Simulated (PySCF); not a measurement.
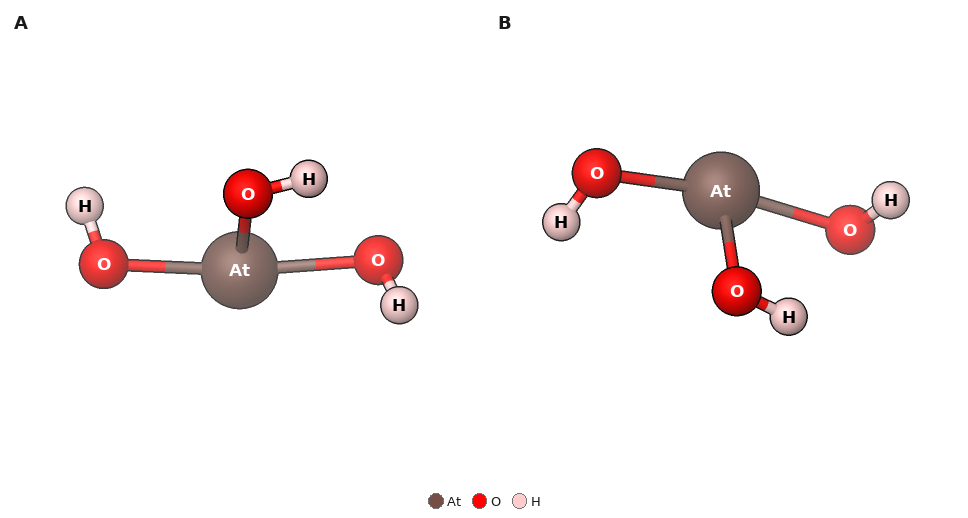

Atoms fade into the background with distance from the viewer. Computed geometry: PBE0/def2-SVP with core potentials optimisation.

**How are A and B related: the same structure turned, mirror images, conformers, diastereomers or constitutional isomers?**

They are mirror images that no rotation superimposes: the geometry of AtH3O3 is chiral (C1). Their energies are equal.

Time and hardware: the run behind this (7 atoms in its input) needed 80 s of wall time on 4 threads (processor not recorded).
